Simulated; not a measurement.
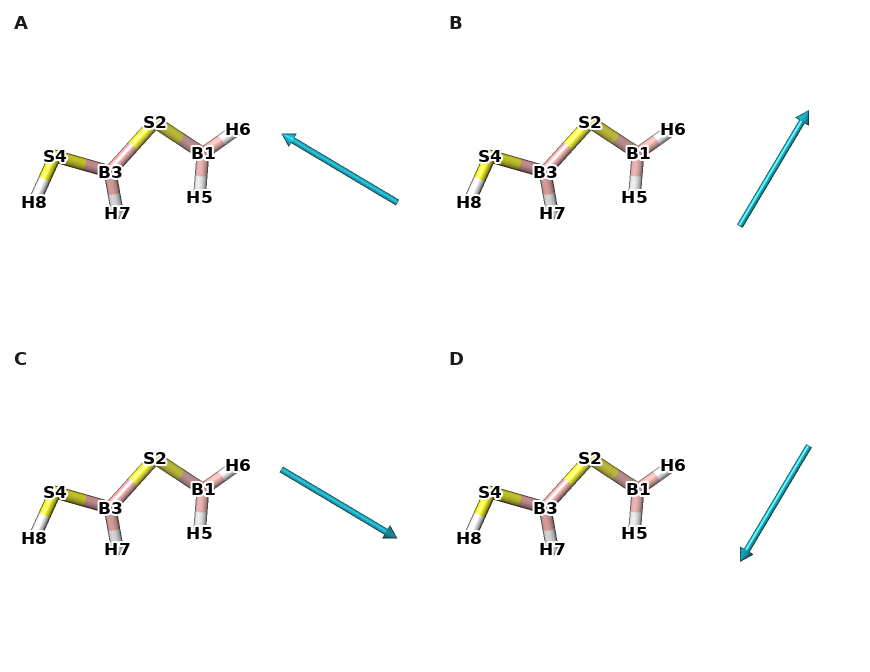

The same molecule four times, each with an arrow. The computed structure is the end point of a PBE0-D4/def2-TZVP optimisation. Method: RKS PBE0-D4/def2-TZVP.

Question: Which arrow points along the dipole moment, from the negative to the positive end?

Answer: D. The dipole moment is 1.47 D; it points from the side of H6 to the side of H8 (the outermost atoms at the two ends).

The PBE0-D4/def2-TZVP vibrational analysis behind this (8 atoms in its input) took 89 s on 2 threads of Intel Xeon Platinum 8124M. The host was shared, so the time is rough. The program was a development build.
